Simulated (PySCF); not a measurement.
## C₆H₈Si: geometry relaxation

- system: C₆H₈Si, SMILES C#C[SiH]1CC=CC1
- method: PBE0-D3(BJ)/def2-SVP geometry optimisation, gas phase (PySCF 2.14.0)

It belongs to a series of runs on one base structure; here: H on Si replaced by ethynyl.

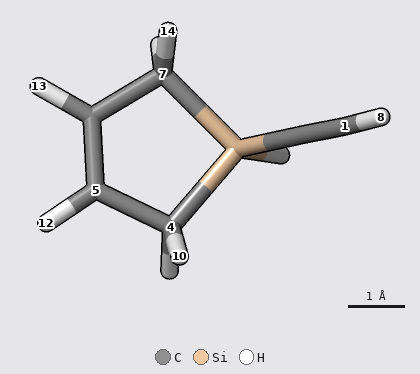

**Figure 1.** The structure as given in the input (stick view, seen at a tilt; atoms are numbered from 1 in the order of the input). Bond lengths as drawn: C–C 1.23 to 1.51 Å, C–H 1.04 to 1.11 Å, C–Si 1.87 to 1.91 Å and H–Si 1.44 Å.

Input file
```
{"job": {"xc": "PBE0", "basis": "def2-SVP", "d3": "d3bj", "grid": 1, "shake": 0.01, "kind": "geom"}, "charge": 0, "multiplicity": 1}
C      3.296170    -0.762630    -0.164590
C      2.140660    -0.473050    -0.484050
Si     0.383710    -0.058030    -0.961620
C     -0.817690    -1.227910    -0.122540
C     -1.644640    -0.341530     0.778060
C     -1.354530     0.958320     0.832970
C     -0.228170     1.481260    -0.020160
H      4.279830    -0.966520     0.100320
H      0.290050     0.030970    -2.395680
H     -0.379830    -2.027190     0.470550
H     -1.527000    -1.727000    -0.818980
H     -2.424950    -0.774190     1.389300
H     -1.912040     1.657060     1.461260
H      0.503450     1.961230     0.612290
H     -0.620380     2.251840    -0.684380
```

The first line tells a small driver script what to run in PySCF; the rest is the geometry in Å.

Command:
```bash
OMP_NUM_THREADS=1 python <driver script> task.json out
```

The program's output
```
step   0  E = -522.21394262  max force = 0.059252
step   1  E = -522.21892266  max force = 0.009485
step   2  E = -522.21954276  max force = 0.005166
step   3  E = -522.21994052  max force = 0.003990
step   4  E = -522.22006414  max force = 0.002657
step   5  E = -522.22018744  max force = 0.001686
step   6  E = -522.22022034  max force = 0.000427
step   7  E = -522.22022388  max force = 0.000132
optimisation converged
```

Trajectory as extended XYZ (Å, eV, eV/Å), 7 of the 8 frames kept, from step=0 to step=7
```
15
Properties=species:S:1:pos:R:3:forces:R:3 step=0 energy=-14210.16518
C     3.2962   -0.7626   -0.1646   -3.0469   0.8168  -0.8466
C     2.1407   -0.4731   -0.4840    1.0316  -0.3101   0.1329
Si    0.3837   -0.0580   -0.9616    0.7909   0.1324   1.6435
C    -0.8177   -1.2279   -0.1225   -1.3804  -0.2450  -0.1596
C    -1.6446   -0.3415    0.7781    0.5532   0.0623  -0.1346
C    -1.3545    0.9583    0.8330    0.1436   0.1279  -0.2037
C    -0.2282    1.4813   -0.0202   -0.6730  -0.3224  -0.1765
H     4.2798   -0.9665    0.1003    1.5403  -0.3852   0.4369
H     0.2900    0.0310   -2.3957   -0.0748   0.0357  -1.0020
H    -0.3798   -2.0272    0.4706    0.4576  -0.4042   0.1072
H    -1.5270   -1.7270   -0.8190    0.3675  -0.0200  -0.0428
H    -2.4249   -0.7742    1.3893   -0.4048  -0.2242   0.2181
H    -1.9120    1.6571    1.4613   -0.0644   0.0142   0.1099
H     0.5034    1.9612    0.6123    0.7578   0.3262   0.2877
H    -0.6204    2.2518   -0.6844    0.0019   0.3957  -0.3704
15
Properties=species:S:1:pos:R:3:forces:R:3 step=1 energy=-14210.30069
C     3.3253   -0.5192   -0.2103    0.4877  -0.4007   0.2179
C     2.1363   -0.4905   -0.4617   -0.3800   0.3264  -0.1849
Si    0.3805   -0.1195   -0.8950    0.2374   0.0302   0.0821
C    -0.8774   -1.2969   -0.1105   -0.2040  -0.0355   0.1029
C    -1.6716   -0.3743    0.7784    0.0316  -0.0577   0.1399
C    -1.3553    0.9262    0.8342   -0.0276   0.0492  -0.0246
C    -0.2198    1.4491   -0.0056   -0.1286   0.0654   0.0659
H     4.3699   -0.6501    0.0418   -0.2282   0.1399  -0.0918
H     0.2925   -0.0378   -2.3831   -0.0166  -0.0244   0.0108
H    -0.4276   -2.1189    0.4720    0.0925   0.0204  -0.0468
H    -1.5397   -1.7783   -0.8483    0.0423  -0.0461  -0.1067
H    -2.4863   -0.7834    1.3876   -0.0126   0.0235  -0.0397
H    -1.9178    1.6194    1.4702    0.0053  -0.0300   0.0234
H     0.5546    1.9275    0.6199    0.0359  -0.0681  -0.0733
H    -0.5794    2.2308   -0.6960    0.0648   0.0076  -0.0750
15
Properties=species:S:1:pos:R:3:forces:R:3 step=2 energy=-14210.31756
C     3.3185   -0.5479   -0.2011   -0.1131  -0.2656   0.0531
C     2.1295   -0.4802   -0.4609    0.1156   0.2507  -0.0509
Si    0.3816   -0.1035   -0.8924    0.0568  -0.0330   0.0260
C    -0.8703   -1.2913   -0.1090   -0.1357  -0.0301   0.0527
C    -1.6671   -0.3769    0.7888    0.0753  -0.0237  -0.0230
C    -1.3616    0.9279    0.8363   -0.0044   0.0334  -0.0161
C    -0.2327    1.4604   -0.0101   -0.1085   0.0169   0.0311
H     4.3568   -0.6826    0.0471    0.0053   0.0711  -0.0219
H     0.2900   -0.0319   -2.3803   -0.0053  -0.0074  -0.0060
H    -0.3980   -2.1080    0.4629    0.0462   0.0105  -0.0165
H    -1.5183   -1.7811   -0.8572    0.0272   0.0043  -0.0113
H    -2.4806   -0.7893    1.3963   -0.0049   0.0144  -0.0073
H    -1.9252    1.6141    1.4786    0.0026  -0.0060   0.0127
H     0.5487    1.9377    0.6052    0.0227  -0.0217  -0.0110
H    -0.5870    2.2367   -0.7107    0.0202  -0.0138  -0.0115
15
Properties=species:S:1:pos:R:3:forces:R:3 step=4 energy=-14210.33175
C     3.2982   -0.6314   -0.1795   -0.0902  -0.0061  -0.0219
C     2.1305   -0.4369   -0.4654    0.0711   0.0693   0.0112
Si    0.3856   -0.0610   -0.8958   -0.1120  -0.1016  -0.0307
C    -0.8438   -1.2770   -0.1045    0.0991  -0.0346  -0.0432
C    -1.6505   -0.3842    0.8009    0.0814   0.0634  -0.1366
C    -1.3754    0.9286    0.8311   -0.0871   0.0628   0.1272
C    -0.2691    1.4903   -0.0223    0.0768  -0.0773  -0.0431
H     4.3288   -0.8026    0.0693    0.0644  -0.0277   0.0232
H     0.2882   -0.0038   -2.3846    0.0099   0.0098   0.0012
H    -0.3236   -2.0738    0.4541   -0.0308  -0.0154   0.0153
H    -1.4708   -1.7860   -0.8569   -0.0233  -0.0010   0.0264
H    -2.4532   -0.8069    1.4159    0.0209   0.0052   0.0047
H    -1.9459    1.5984    1.4838   -0.0141   0.0316   0.0009
H     0.5155    1.9773    0.5811   -0.0291   0.0243   0.0324
H    -0.6304    2.2530   -0.7336   -0.0370  -0.0026   0.0329
15
Properties=species:S:1:pos:R:3:forces:R:3 step=5 energy=-14210.33511
C     3.2948   -0.6464   -0.1762   -0.0373   0.0193  -0.0173
C     2.1336   -0.4240   -0.4689    0.0470   0.0216   0.0143
Si    0.3858   -0.0556   -0.9000   -0.0653  -0.0431  -0.0081
C    -0.8345   -1.2767   -0.1055    0.0867   0.0129  -0.0374
C    -1.6426   -0.3822    0.7962   -0.0282   0.0274  -0.0049
C    -1.3794    0.9327    0.8324   -0.0086  -0.0138   0.0295
C    -0.2753    1.4940   -0.0238    0.0714  -0.0247  -0.0270
H     4.3228   -0.8348    0.0773    0.0037  -0.0206   0.0097
H     0.2889    0.0037   -2.3888    0.0048   0.0088   0.0039
H    -0.3121   -2.0694    0.4568   -0.0273  -0.0067   0.0112
H    -1.4642   -1.7902   -0.8524   -0.0143  -0.0034   0.0129
H    -2.4407   -0.8094    1.4141    0.0066  -0.0075   0.0005
H    -1.9541    1.6003    1.4844   -0.0025   0.0065  -0.0085
H     0.5052    1.9871    0.5806   -0.0182   0.0159   0.0084
H    -0.6439    2.2551   -0.7328   -0.0184   0.0074   0.0126
15
Properties=species:S:1:pos:R:3:forces:R:3 step=6 energy=-14210.33600
C     3.2927   -0.6509   -0.1746    0.0152   0.0060  -0.0004
C     2.1354   -0.4159   -0.4711   -0.0044   0.0039  -0.0002
Si    0.3858   -0.0533   -0.9030   -0.0113  -0.0032   0.0053
C    -0.8289   -1.2762   -0.1064    0.0220   0.0105  -0.0117
C    -1.6402   -0.3819    0.7940   -0.0190   0.0078   0.0190
C    -1.3790    0.9331    0.8323    0.0042  -0.0140  -0.0029
C    -0.2753    1.4952   -0.0251    0.0201  -0.0007  -0.0044
H     4.3171   -0.8538    0.0842   -0.0117  -0.0068   0.0018
H     0.2892    0.0092   -2.3914   -0.0010   0.0021   0.0011
H    -0.3095   -2.0681    0.4598   -0.0079  -0.0023   0.0017
H    -1.4613   -1.7920   -0.8493   -0.0011  -0.0041   0.0003
H    -2.4362   -0.8122    1.4123   -0.0001  -0.0049  -0.0039
H    -1.9561    1.6011    1.4818    0.0014  -0.0011  -0.0029
H     0.5010    1.9932    0.5808   -0.0031   0.0035  -0.0035
H    -0.6503    2.2564   -0.7308   -0.0030   0.0033   0.0006
15
Properties=species:S:1:pos:R:3:forces:R:3 step=7 energy=-14210.33610
C     3.2916   -0.6533   -0.1731    0.0068   0.0036   0.0005
C     2.1358   -0.4133   -0.4715   -0.0047  -0.0028  -0.0014
Si    0.3860   -0.0516   -0.9037    0.0036   0.0036   0.0031
C    -0.8268   -1.2753   -0.1070   -0.0004   0.0025  -0.0016
C    -1.6396   -0.3820    0.7936   -0.0023   0.0019   0.0061
C    -1.3784    0.9330    0.8321    0.0007  -0.0023  -0.0025
C    -0.2752    1.4963   -0.0257    0.0010   0.0008   0.0025
H     4.3138   -0.8629    0.0884   -0.0045  -0.0028   0.0011
H     0.2889    0.0117   -2.3920   -0.0011   0.0002   0.0001
H    -0.3084   -2.0673    0.4600   -0.0006  -0.0007  -0.0006
H    -1.4594   -1.7920   -0.8493    0.0011  -0.0017  -0.0017
H    -2.4355   -0.8135    1.4112   -0.0012  -0.0011  -0.0021
H    -1.9561    1.6011    1.4809    0.0010  -0.0010   0.0001
H     0.5000    1.9961    0.5799    0.0005   0.0003  -0.0026
H    -0.6525    2.2572   -0.7306    0.0001  -0.0004  -0.0010
```

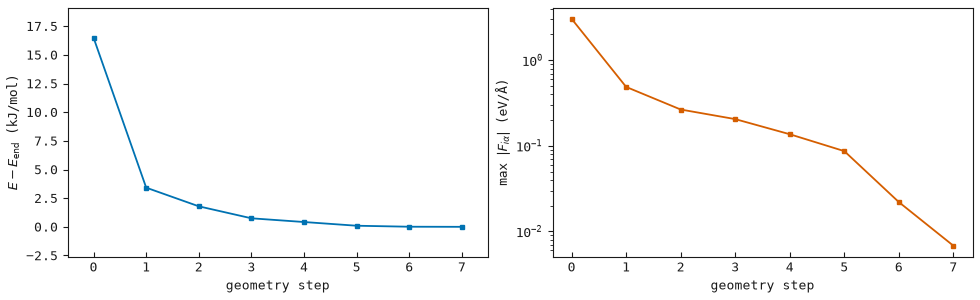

**Figure 2.** Progress of the relaxation, step by step (steps are counted from 0).

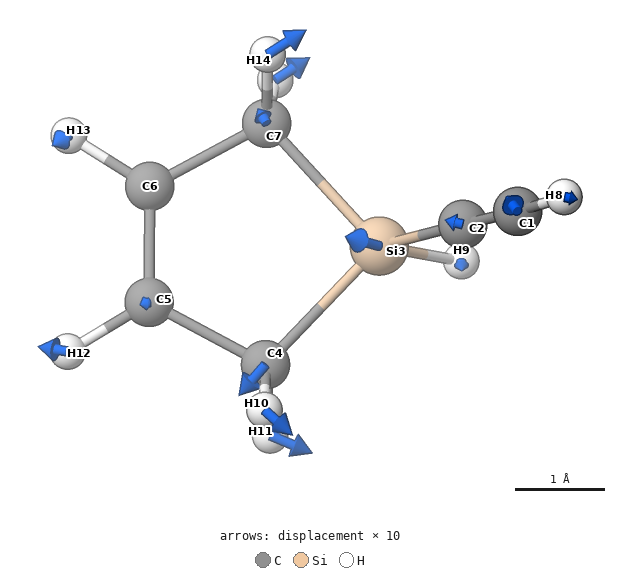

**Figure 3.** The starting structure with the displacements as blue arrows, magnified 10 times (ball-and-stick view, seen at a tilt). The two geometries are laid on each other by the best rigid fit. Si3 moves most after the best rigid fit: 0.058 Å. By element the largest moves are Si 0.058 Å, H 0.054 Å, C 0.049 Å. Among the contacts that change: Si3–H9 1.440 → 1.493 Å, C1–H8 1.039 → 1.076 Å, C2–Si3 1.867 → 1.838 Å, Si3–C4 1.875 → 1.898 Å. Among the angles that change: C5–C4–H11 106.7° → 111.7°, Si3–C7–H14 115.5° → 112.2°, C6–C7–H14 109.2° → 111.8°. The energy falls by 16.5 kJ/mol in 7 geometry steps. Largest force component: 3 eV/Å at the start, 0.0068 eV/Å at the end. (Atoms are counted from 1 in the order of the input.)

Summary

| quantity | value |
| --- | --- |
| outcome | converged |
| total energy | −522.220224 hartree |
| dipole moment | 0.36 D |
| point group | Cs |
| hardware | 1 CPU thread, shared host |
| wall time | 71 s |
| peak memory | 0.62 GiB |

Hardware used: one thread of Arm Neoverse V2. The machine was shared with other jobs.
